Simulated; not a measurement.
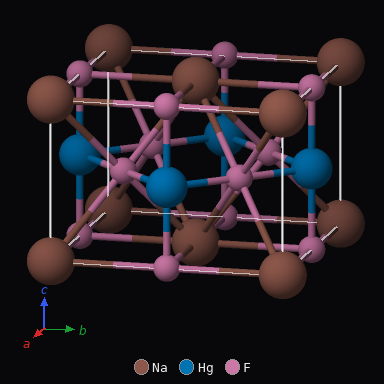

The figure gives a ball-and-stick picture of the atoms, viewed slightly off an axis. Thin lines show the conventional unit cell, with boundary atoms drawn in all their periodic places.

NaHgF3, space group Cmmm (No. 65), a = 6.235 Å, b = 6.490 Å, c = 4.499 Å, α = 90.00°, β = 90.00°, γ = 90.00°. The starting point was a structure type filled with these elements by a generator (whether the compound takes this form wasn't checked). The cell was then strained or its atoms displaced on purpose. It was run through an electronic-structure code as a DFT input.

This one geometry was computed with an electronic-structure code (DFT, plane waves, PAW) at three levels of theory: PBE, HSE06 and r2SCAN. It was relaxed with r2SCAN and then strained.

Which level gives the highest pressure at this volume, and what does that say about its equilibrium volume?

Answer. Highest: PBE (2.3 GPa), which points to the largest equilibrium volume. Lowest, with the smallest volume: HSE06 (0.5 GPa) and r2SCAN (0.0 GPa). Levels within 0.5 GPa of each other can't be told apart.

How does the band gap change with the level of theory?

Answer. PBE: a gap of 0.33 eV, indirect; r2SCAN: a gap of 0.88 eV, indirect; HSE06: a gap of 2.04 eV, indirect.

Collect the results in a table.

Answer.
| level | cutoff (eV) | k-mesh of the run's cell | gap (eV) | pressure (GPa) |
| --- | --- | --- | --- | --- |
| PBE | 420 | 6×6×6 | 0.33 | 2.3 |
| HSE06 | 420 | 4×4×4 | 2.04 | 0.5 |
| r2SCAN | 500 | 6×6×6 | 0.88 | 0.0 |

Gaps are taken on the k-mesh, the band path or extra points of each run.

Wall time of the runs with 5 atoms in the input: PBE single point, 3.5 s; r2SCAN single point, 7.6 s; HSE06 single point, 71 s. They ran on 4 threads of AMD EPYC (Zen 3). Launch command: `dft run input.yaml --threads 4 --pin off --max-ram 4608MiB --backend cpu --events-out ev --progress --plain --runs-dir out`. Each time covers all that its run computed. The hosts were shared, so the times are rough. The program was a development build.
